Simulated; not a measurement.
Consider CH4AlF2Sn (charge +1).

The calculation's input:

```
crystal:
  periodic: [false, false, false]
  atoms:
    - symbol: C
      position_ang: [-0.001520, -1.110872, 1.976836]
    - symbol: Al
      position_ang: [-0.144891, -2.660348, 0.869028]
    - symbol: F
      position_ang: [-1.197382, -3.095134, -0.435978]
    - symbol: F
      position_ang: [0.757944, -4.134195, 0.759367]
    - symbol: Sn
      position_ang: [-0.148551, -5.102173, -1.248703]
    - symbol: H
      position_ang: [-1.002551, -0.672818, 2.165076]
    - symbol: H
      position_ang: [0.477227, -1.365217, 2.943794]
    - symbol: H
      position_ang: [0.622550, -0.348123, 1.465311]
    - symbol: H
      position_ang: [0.963931, -3.949686, -2.066396]
basis:
  gaussian:
    orbitals: def2-TZVPD
total_charge: 1
hamiltonian:
  xc: {name: PBE0}
output: {forces: true, orbitals: {seedname: orbitals}}
```

Run with:

```sh
dft run input.yaml --threads 2 --pin off --max-ram 4350MiB --events-out events.jsonl --progress --plain --runs-dir runs
```

Geometry: PBE-D3(BJ)/def2-SVP; core potentials replace the inner electrons of Sn.

The calculation used isolated molecule in a Gaussian basis; Kohn-Sham density functional theory, functional PBE0.

What can the converged electron density and electron localisation function tell about the bonding?

Al–F (1.73 Å): ρ is about 0.75 e/Å³ halfway; the ELF peaks at about 0.85 in the valence shell of F, 0.6 Å from its nucleus, and is about 0.40 at the midpoint.
C–Al (1.91 Å): ρ at the midpoint is about 0.77 e/Å³; the ELF peaks at about 0.95 between the atoms (a shared but strongly polarised pair).

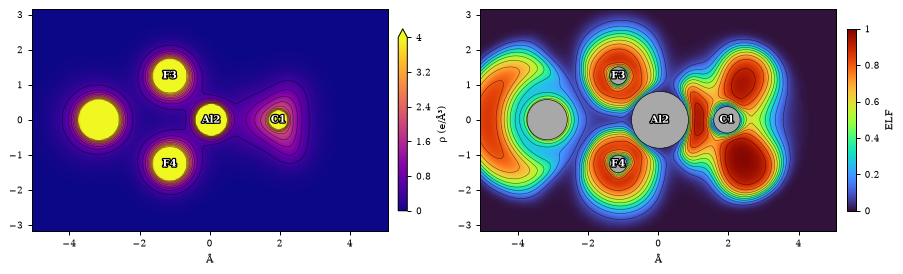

Computed electron density and electron localisation function on the plane of atoms F3, Al2 and F4, in this order. Grey discs cover the atomic cores in the ELF map. 

The run behind this (9 atoms in its input) took 10 s on 2 threads of Intel Xeon Platinum 8375C (Ice Lake). The host was shared, and the program was a development build.
